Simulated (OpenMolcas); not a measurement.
# C2H5Si (SMILES C=C[SiH2]): a chain of runs

Aim: a series of 11 runs (ROHF/ANO-RCC-MB, CASSCF(7,7)/ANO-RCC-VDZP, MC-PDFT[tBLYP](7,7)/ANO-RCC-VDZP, SC-NEVPT2(7,7)/ANO-RCC-VDZP, CASPT2[IPEA 0](7,7)/ANO-RCC-VDZP, MC-PDFT[ftPBE](7,7)/ANO-RCC-VDZP) of C2H5Si. 

The calculation is run with OpenMolcas 26.06.

1 further run of the same task is left out (set aside as unsound or not needed).

**1. Starting point**

The species is C2H5Si (8 atoms), meant as a doublet with charge 0. SMILES: `C=C[SiH2]`. The coordinates come from a PBE0-D4/def2-TZVP relaxation.

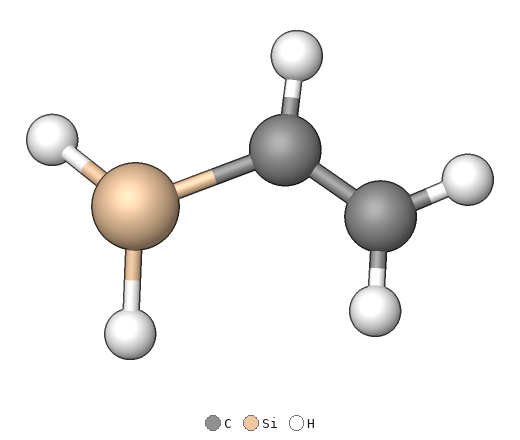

Viewed from a chosen angle; carbon grey, silicon light orange, hydrogen white.

**2. The energy at ROHF/ANO-RCC-MB (DKH2) (run 1)**

File struct.xyz:

```xyz
8

C     -0.408600     0.930200    -0.877900
C     -0.357700     0.348900     0.326600
Si     0.886400    -0.913500     0.807600
H      0.266200     0.644900    -1.679900
H     -1.129000     1.708400    -1.111700
H     -1.056700     0.689200     1.089200
H      1.531500    -1.544100    -0.375100
H      0.360000    -1.921200     1.765400
```

File step1.input:

```
* C2H5Si Hartree-Fock

&GATEWAY
  Coord
  struct.xyz
  Basis
  ANO-RCC-MB
  Group
  NoSym

&SEWARD

&SCF
  UHF
  Spin
  2
  PrOrbitals
  1 1

&RASSCF
  FileOrb
  $Project.UnaOrb
  Spin
  2
  Nactel
  1 0 0
  Inactive
  15
  Ras2
  1
  OutOrbitals
  Canonical
  OrbListing
  Nothing
```

On the command line:

```sh
$ export MOLCAS_MEM=1860
$ pymolcas step1.input > step1.log
```

Standard output, cut to the lines that bear on the results:

```text
--- Start Module: gateway ---
[...]
--- Stop Module: gateway /rc=_RC_ALL_IS_WELL_ ---
[...]
      Basis functions           24
[...]
--- Start Module: scf ---
[...]
       Convergence after  15 Iterations
[...]
::    Total SCF energy                               -367.9962459402
[...]
      Total spin, S                                     0.6092312678
[...]
--- Stop Module: scf /rc=_RC_ALL_IS_WELL_ ---
[...]
--- Start Module: rasscf ---
[...]
      Number of active orbitals                  1
[...]
      Spin quantum number                      0.5
[...]
      Active orbitals                            1
[...]
      Number of CSFs                             1
[...]
      Number of root(s) required                 1
[...]
      Convergence after 11 iterations
[...]
      printout of CI-coefficients larger than  0.05 for root  1
      energy=    -367.987078
      conf/sym  1     Coeff  Weight
             1  u   1.00000 1.00000
      Natural orbitals and occupation numbers for root  1
      sym 1:   1.000000
      ************************************************************************************************************************
      *                                                    Final results                                                     *
[...]
::    RASSCF root number  1 Total energy:   -367.98707758
[...]
      Total electronic charge=   31.000000
      Total            charge=   -0.000000
[...]
      Dipole Moment (debye):
      Origin of the operator (angstrom)=    0.2732   -0.1865    0.2747
                   X=  6.8670E-02               Y=  3.9781E-01               Z=  1.4840E-01           Total=  4.3011E-01
      Quadrupole Moment (debye*angstrom):
[...]
--- Stop Module: rasscf /rc=_RC_ALL_IS_WELL_ ---
[...]
```

It took 6 s on 1 thread of AMD EPYC 7R43 (Zen 3), shared host; peak memory 0.38 GiB.

**3. The energy at CASSCF(7,7)/ANO-RCC-VDZP (DKH2, RICD fitting) (run 2)**

struct.xyz is that of step 2.

File step2.input:

```
&GATEWAY
  Coord
  struct.xyz
  Basis
  ANO-RCC-MB
  Group
  NoSym

&SEWARD

&RASSCF
  FileOrb
  $CurrDir/step1.RasOrb
  Alter
  4
  1 10 14
  1 11 15
  1 18 20
  1 19 22
  Spin
  2
  Nactel
  7 0 0
  Inactive
  12
  Ras2
  7
  OrbListing
  Nothing
>>> COPY $Project.RunFile RUNFIL1
>>> COPY $Project.RasOrb INPORB

&GATEWAY
  Coord
  struct.xyz
  Basis
  ANO-RCC-VDZP
  Group
  NoSym
  RICD

&SEWARD
>>> COPY $Project.RunFile RUNFIL2

&EXPBAS

&RASSCF
  FileOrb
  $Project.ExpOrb
  Spin
  2
  Nactel
  7 0 0
  Inactive
  12
  Ras2
  7
  OrbListing
  Nothing
  OrbAppear
  Compact
```

On the command line:

```sh
$ export MOLCAS_MEM=1860
$ pymolcas step2.input > step2.log
```

Standard output, cut to the lines that bear on the results:

```text
--- Start Module: gateway ---
[...]
--- Stop Module: gateway /rc=_RC_ALL_IS_WELL_ ---
[...]
      Basis functions           24
[...]
      Number of active orbitals                  7
[...]
      Spin quantum number                      0.5
[...]
      Active orbitals                            7
[...]
      Number of CSFs                           784
[...]
      Number of root(s) required                 1
[...]
      Convergence after 20 iterations
[...]
      printout of CI-coefficients larger than  0.05 for root  1
      energy=    -368.054070
      conf/sym  1111111     Coeff  Weight
             1  222u000  -0.95850 0.91872
            11  2u2du00   0.08933 0.00798
            26  2022u00  -0.05246 0.00275
            38  2u2ud00   0.05145 0.00265
            62  2u20200   0.05720 0.00327
            88  220u002  -0.08301 0.00689
[...]
      Natural orbitals and occupation numbers for root  1
      sym 1:   1.974373   1.896112   1.981165   0.999815   0.105248   0.024769   0.018519
      ************************************************************************************************************************
      *                                                    Final results                                                     *
[...]
::    RASSCF root number  1 Total energy:   -368.05406986
[...]
      Basis functions           71
[...]
--- Start Module: expbas ---
[...]
--- Stop Module: expbas /rc=_RC_ALL_IS_WELL_ ---
--- Start Module: rasscf ---
[...]
      Convergence after 13 iterations
[...]
      Natural orbitals and occupation numbers for root  1
      sym 1:   1.980453   1.916061   1.981233   1.000334   0.084676   0.018890   0.018354
      ************************************************************************************************************************
      *                                                    Final results                                                     *
[...]
::    RASSCF root number  1 Total energy:   -368.23944050
[...]
      Total electronic charge=   31.000000
      Total            charge=   -0.000000
[...]
      Dipole Moment (debye):
      Origin of the operator (angstrom)=    0.2732   -0.1865    0.2747
                   X= -4.9742E-01               Y=  4.5772E-01               Z= -2.7029E-01           Total=  7.2801E-01
      Quadrupole Moment (debye*angstrom):
[...]
--- Stop Module: rasscf /rc=_RC_ALL_IS_WELL_ ---
[...]
```

Wall time 12 s (1 thread of AMD EPYC 7R43 (Zen 3), shared host); peak memory 0.38 GiB.

Runs 3 to 7 aren't shown in full; the table further down has their settings and results.

(Continued in part 2 of 2.)
